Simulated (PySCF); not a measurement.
```xyz
22

C     3.7914   -1.5568   -1.1803
C     3.0635   -0.7427   -0.2347
C     2.4589   -0.0669    0.5613
Si    1.5033    0.9652    1.7500
C    -0.1022    1.4418    0.8130
O    -0.3830    2.5284    0.3664
O    -0.8818    0.3661    0.7037
C    -2.1199    0.4841   -0.0214
C    -3.0571   -0.5915    0.5064
C    -1.8486    0.3324   -1.5140
H     3.8821   -1.0338   -2.1321
H     4.7891   -1.7701   -0.7972
H     3.2653   -2.4976   -1.3417
H     2.2329    2.1863    2.0907
H     1.1209    0.1658    2.9166
H    -2.5270    1.4848    0.1771
H    -3.2005   -0.4765    1.5777
H    -4.0213   -0.5144    0.0118
H    -2.6347   -1.5751    0.3160
H    -2.7799    0.3981   -2.0698
H    -1.3812   -0.6304   -1.7083
H    -1.1808    1.1221   -1.8501
```

Geometry: GFN2-xTB.

Theory: PySCF 2.14.0, PBE0/pcSseg-1, SCF density, gas phase, non-relativistic.

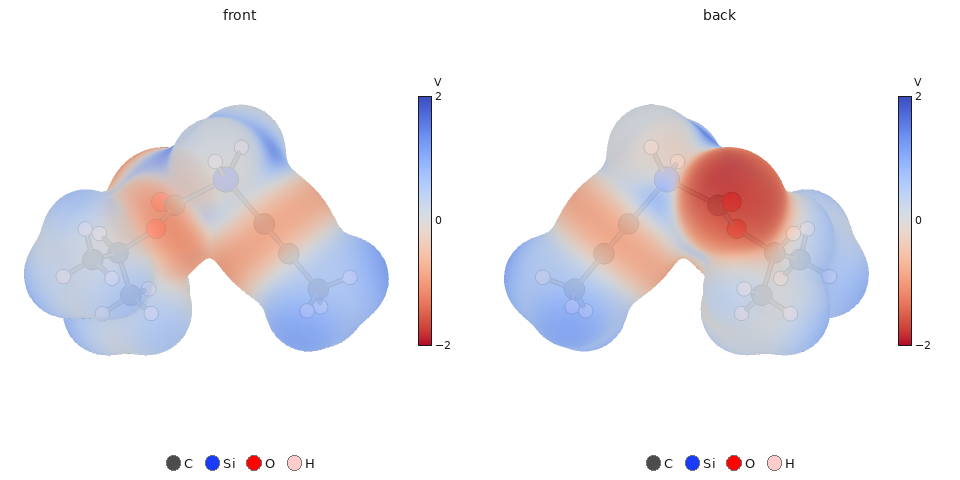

C7H12O2Si (SMILES CC#C[SiH2]C(=O)OC(C)C). The molecular electrostatic potential painted on the density surface at 0.002 e/bohr³, seen from the front and from behind; red is negative and blue positive.

Q: Where is the surface potential most negative and most positive?

A: The most negative region (about −1.8 V) lies over O6, the most positive (about +1.2 V) over Si4. O6 is a likely acceptor of a hydrogen bond.

Q: How polar is the molecule by this calculation?

A: Its dipole moment is 2.83 D.

Cost: the PBE0/pcSseg-1 NMR shielding run behind this (22 atoms in its input) took 76 s of wall time on one thread of Arm Neoverse V1, with a peak memory of 1.1 GiB. The host was shared, so the time is rough.
